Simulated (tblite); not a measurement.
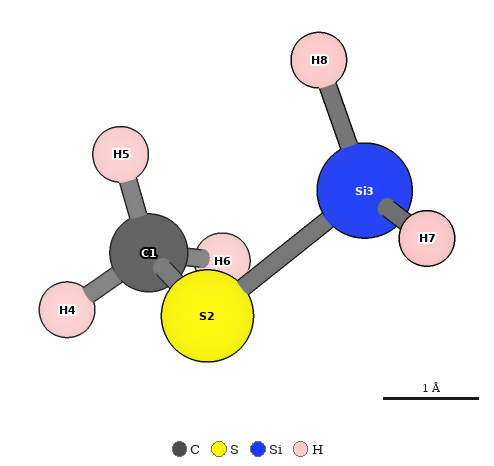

*The structure (ball-and-stick view, seen at a tilt; atoms are numbered from 1 in the order of the input).*

CH5SSi: frequency calculation

CH5SSi, multiplicity 2, SMILES CS[SiH2], computed with GFN2-xTB harmonic vibrations, gas phase (tblite 0.8.0).

### The program's output
```
mode    cm-1     km/mol
  1      94.8      0.12
  2     109.3      1.46
  3     191.5      1.57
  4     496.8     36.73
  5     529.5     33.23
  6     550.9     66.10
  7     704.2    171.95
  8     724.4     73.51
  9     942.2      1.78
 10     957.1      0.69
 11    1321.2      1.61
 12    1451.4      5.61
 13    1459.3      7.24
 14    2287.3    242.00
 15    2382.9    291.36
 16    3028.6      4.50
 17    3033.7     10.75
 18    3057.4      1.93
ZPE 139.500  H(298)-E 157.241  G(298)-E 62.160 kJ/mol  S 318.90 J/(mol K)
```

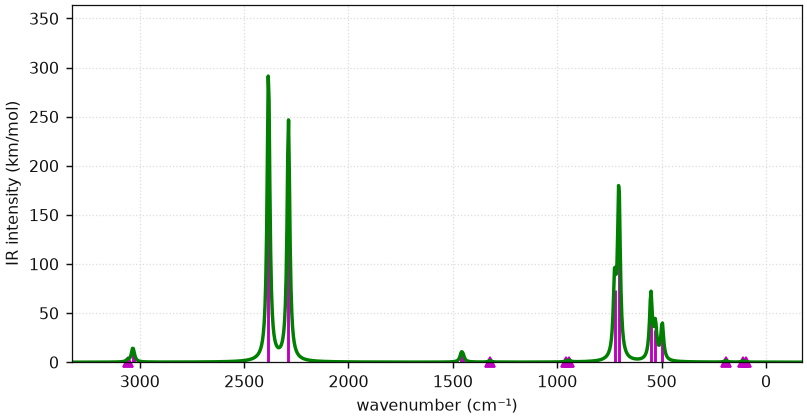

*Harmonic infrared spectrum, unscaled: sticks (degenerate modes added up, dark ones marked on the axis) with a Lorentzian envelope of 16 cm⁻¹ full width, scaled to the tallest stick.*

18 modes from 95 to 3057 cm⁻¹, none imaginary. The strongest line is at 2383 cm⁻¹ (291 km/mol).

The run was set up as follows.

### Input file
```
{"job": {"kind": "ir", "xc": "GFN2-xTB", "basis": "xTB"}, "charge": 0, "multiplicity": 2}
C      1.534504    -0.137984     0.087946
S      0.270265    -0.298704    -1.213732
Si    -1.494490     0.160991    -0.085754
H      2.492550    -0.348392    -0.375802
H      1.528523     0.873597     0.481980
H      1.337276    -0.855891     0.877819
H     -2.600674    -0.047452    -0.996800
H     -1.378025     1.503073     0.470081
```

The first line tells a small driver script what to run in tblite; the rest is the geometry in Å.

Launch command:
```bash
OMP_NUM_THREADS=1 python <driver script> task.json out
```

### Key numbers

| quantity | value |
| --- | --- |
| outcome | converged |
| total energy | −261.8293 eV |
| zero-point energy | 33.3410 kcal/mol |
| hardware | 1 CPU thread, shared host |
| peak memory | 0.41 GiB |

Time and hardware: the GFN2-xTB harmonic vibrations run behind this (8 atoms in its input) took 0.12 s of wall time on one thread of Intel Xeon 6975P-C. The machine was shared with other jobs.
